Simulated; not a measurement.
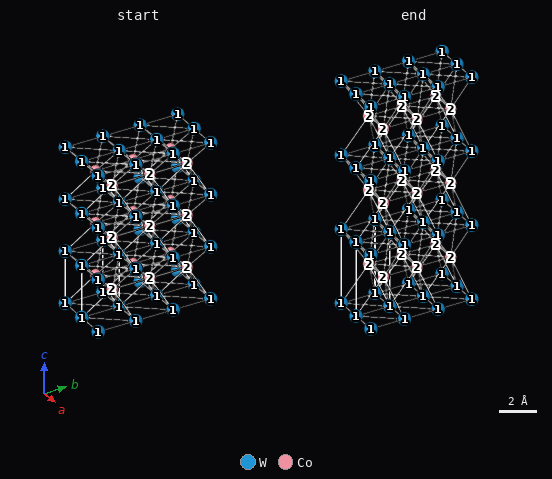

The structure of a crystal of CoW (a generated structure, set up in P-6m2) before (left) and after (right) a relaxation, at one scale.

Style: ball-and-stick. Shown: the cell of the calculation, reduced to other axes, repeated 2 × 3 × 3 with one cell outlined, from a free direction. Lengths and directions refer to the drawn axes.

The start is a swapped structure.

All numbers below come from DFT, PAW plane waves, PBE, spin-orbit.

Input file:
```yaml
crystal:
  lattice:
    - [1.51595323, 2.62570267, 0.0]
    - [-1.51595323, 2.62570267, 0.0]
    - [0.0, 0.0, 2.96202484]
  atoms:
    - { symbol: W, position: [0.0, 0.0, 0.0], spin: 1, spin_axis: [0.0, 0.0, 1.0] }
    - { symbol: Co, position: [0.66667, 0.66666, 0.5], spin: 3, spin_axis: [0.0, 0.0, 1.0] }
  symmetry: { tolerance: 0.0003 }
kpoints:
  mp_grid: { grid: [7, 7, 7], shift: [0, 0, 0] }
magnetization:
  noncollinear: true
  spin_orbit: true
scf:
  occupations: { method: fermi_dirac }
  lower_state_search: "off"
hamiltonian:
  pseudopotentials: { kind: paw_fr }
  xc: pbe
basis:
  ecutwfc: 420
  fft_grid_basis: typed
relax:
  max_steps: 60
  cell: { p_target: 0.0 }
output:
  forces: true
  stress: true
  eigenvalues: true
  bader: true
  populations: true
  elf: true
  write_potential: true
  volumetric_format: npy
  dos:
    e_range: [-12, 8]
    de: 0.05
    projected: { site_lists: { Co: [Co], W: [W] } }
    method: { smearing: { sigma: 0.1, scheme: gaussian } }
checkpoint:
  read: saved_state
```

Command:
```bash
dft run input.yaml --threads 2 --pin off --max-ram 3584MiB --backend cpu --events-out ev --progress --plain --runs-dir out
```

**Summarise the run.**

No atom moves by more than 0.005 Å relative to the cell. The volume changes by +14.8 %, with a = b 3.032 → 2.723 Å (−10.2 %), c 2.962 → 4.218 Å (+42.4 %). Some distances before and after: W1–W1 2.962 → 4.218 Å, W1–Co2 2.293 → 2.630 Å, W1–W1 (another image) 3.032 → 2.723 Å, Co2–Co2 3.032 → 2.723 Å. The space group stays P-6m2 (No. 187). After 16 accepted moves (20 points after the start) the energy has fallen by 2.051 eV per cell of the calculation. All forces vanish by symmetry, so only the cell relaxes. Pressure: 77.23 GPa at the start and 0.00 GPa at the end. The line search rejected the trial step at point 8 of the run, counted from 0. The SCF was repeated 3 times at an unchanged geometry on a basis and grid sized afresh for the cell, which shifted the energy by 0.272 eV per cell of the calculation at most. The program noted that the starting moments weren't kept. The run may lie on a higher electronic state than the lowest, so the end point isn't shown to be the ground-state structure.

Run time: the run behind this (2 atoms in its input) took 5.1 min (wall time) on 2 threads of Arm Neoverse V2, with a peak memory of 0.52 GiB. The host was shared, and the program was a development build.
